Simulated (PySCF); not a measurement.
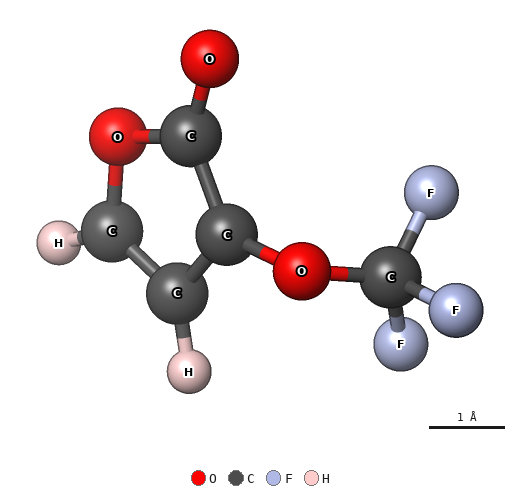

The input geometry (ball-and-stick view, seen at a tilt). Bond lengths as drawn: C–C 1.35 to 1.41 Å, C–F 1.35 to 1.37 Å, C–H 1.07 Å and C–O 1.23 to 1.44 Å.

## NMR shielding calculation, with input and output: C₅H₂F₃O₃ (charge −1)

The run: NMR shielding calculation of C₅H₂F₃O₃, charge −1. Method and program: GIAO PBE0/pcSseg-1 NMR shielding, non-relativistic, gas phase (PySCF 2.14.0).

The geometry comes from this level: GFN2-xTB. Figures and captions count atoms from 1; the log counts them from 0 in places.

### The input
```
{"job": {"kind": "nmr", "xc": "PBE0", "basis": "pcSseg-1", "pop": true}, "charge": -1, "multiplicity": 1}
O     -0.735935     2.520964    -0.144969
C     -0.944097     1.312687    -0.027477
O     -2.192361     0.768735    -0.334403
C     -2.147662    -0.582940    -0.112877
C     -0.924975    -0.956709     0.331789
C     -0.160438     0.230005     0.402199
O      1.209570     0.301909     0.848984
C      2.081768    -0.013800    -0.044438
F      3.332319     0.109164     0.458539
F      2.029152    -1.310253    -0.480824
F      2.089837     0.703444    -1.186879
H     -3.045074    -1.135569    -0.311649
H     -0.596493    -1.947150     0.584277
```

The first line tells a small driver script what to run in PySCF; the rest is the geometry in Å.

Command:
```bash
OMP_NUM_THREADS=1 python <driver script> task.json out
```

### What the program printed
```
coarse grid: 13192 points
cycle   1  E = -715.7418425542  dE =  2.382e+00  |g| = 1.327e+00  |ddm| = 3.598e+00
cycle   2  E = -715.1648002005  dE =  5.770e-01  |g| = 2.233e+00  |ddm| = 3.275e+00
cycle   3  E = -716.0285789735  dE = -8.638e-01  |g| = 3.882e-01  |ddm| = 2.620e+00
cycle   4  E = -716.0567731418  dE = -2.819e-02  |g| = 1.081e-01  |ddm| = 4.086e-01
cycle   5  E = -716.0584038558  dE = -1.631e-03  |g| = 4.077e-02  |ddm| = 9.179e-02
cycle   6  E = -716.0587181378  dE = -3.143e-04  |g| = 1.417e-02  |ddm| = 4.065e-02
cycle   7  E = -716.0587572590  dE = -3.912e-05  |g| = 4.133e-03  |ddm| = 1.453e-02
cycle   8  E = -716.0587610023  dE = -3.743e-06  |g| = 8.006e-04  |ddm| = 4.553e-03
final grid: 135224 points
cycle   9  E = -716.1742200038  dE = -3.138e-05  |g| = 1.558e-02  |ddm| = 2.694e-02
cycle  10  E = -716.1741471377  dE =  7.287e-05  |g| = 2.538e-02  |ddm| = 2.962e-02
cycle  11  E = -716.1742607375  dE = -1.136e-04  |g| = 2.257e-03  |ddm| = 2.112e-02
cycle  12  E = -716.1742617296  dE = -9.920e-07  |g| = 3.563e-04  |ddm| = 2.390e-03
cycle  13  E = -716.1742617460  dE = -1.648e-08  |g| = 2.133e-04  |ddm| = 4.195e-04
cycle  14  E = -716.1742617538  dE = -7.775e-09  |g| = 4.500e-05  |ddm| = 1.677e-04
cycle  15  E = -716.1742617541  dE = -2.763e-10  |g| = 2.546e-05  |ddm| = 5.937e-05
```

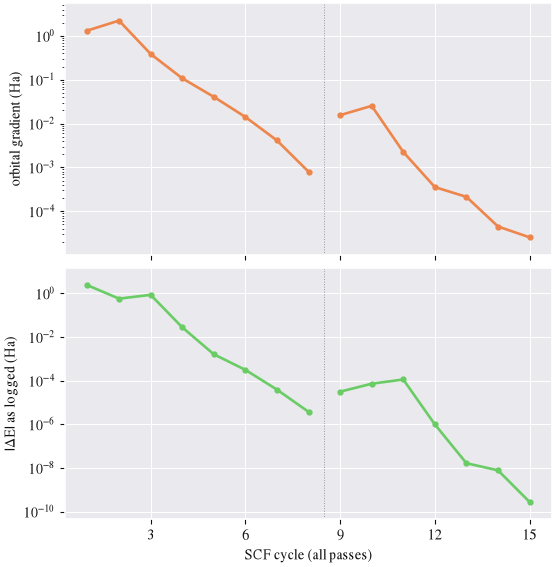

Convergence of the self-consistent field: orbital gradient and size of the energy change against the SCF cycle. The dotted line marks the change from a coarse to the final integration grid. The first 8 cycles use a coarse grid, the final grid takes over at cycle 9, and the field converges after 15 cycles in all.

```
converged SCF energy = -716.1742617541

GIAO shielding tensors (ppm)
atom      isotropic    diamagn.    paramagn.     s11        s22        s33       span
  0 O       83.991     402.046    -318.055    -70.095     -8.710    330.780    400.875
  1 C       20.790     246.284    -225.493    -64.555     58.256     68.669    133.224
  2 O       56.695     403.090    -346.395   -118.783     73.976    214.890    333.673
  3 C       75.002     252.753    -177.751     16.646     90.952    117.408    100.762
  4 C       73.303     252.622    -179.319    -12.702     79.035    153.576    166.277
  5 C       75.596     255.643    -180.048     56.233     81.793     88.762     32.529
  6 O      222.839     399.677    -176.838    185.399    215.401    267.718     82.319
  7 C       54.348     236.314    -181.966     37.899     46.660     78.486     40.587
  8 F      243.856     469.036    -225.181    162.156    200.260    369.150    206.994
  9 F      236.829     475.827    -238.998    147.203    192.785    370.498    223.295
 10 F      242.566     473.957    -231.391    156.029    208.044    363.624    207.594
 11 H       26.021      31.256      -5.235     23.474     25.423     29.167      5.693
 12 H       25.642      32.490      -6.848     24.479     24.631     27.816      3.337
```

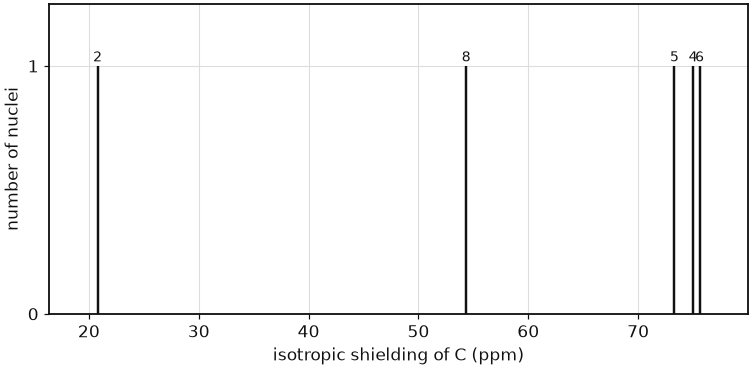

Isotropic shieldings of the carbon nuclei in this fixed geometry, labelled by atom number; shielding grows to the right, so chemical shift grows to the left. The least shielded is C2 (20.8 ppm), the most shielded C6 (75.6 ppm).

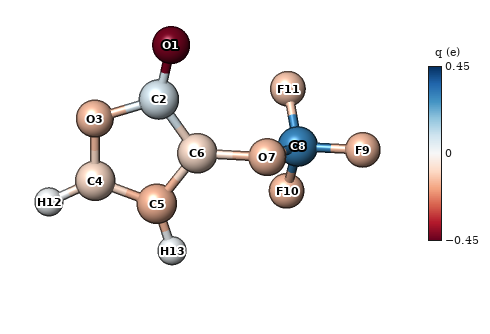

Hirshfeld charges, as the colour of each atom (ball-and-stick view, seen at a tilt; atoms are numbered from 1 in the order of the input). By element: O −0.43 to −0.14, C −0.15 to +0.30, F −0.14 to −0.12 and H +0.02 to +0.03 e.

### Summary

```csv
quantity,value
outcome,converged
total energy,−716.174262 hartree
HOMO,−0.35 eV
LUMO,5.46 eV
"isotropic shielding, O",56.7 to 222.8 ppm
"isotropic shielding, C",20.8 to 75.6 ppm
"isotropic shielding, F",236.8 to 243.9 ppm
"isotropic shielding, H",25.6 to 26.0 ppm
hardware,"1 CPU thread, shared host"
wall time,32 s
peak memory,0.94 GiB
```

Settings chosen away from the usual ones: PBE0/pcSseg-1.

Hardware used: one thread of Arm Neoverse V2. The machine was shared with other jobs.
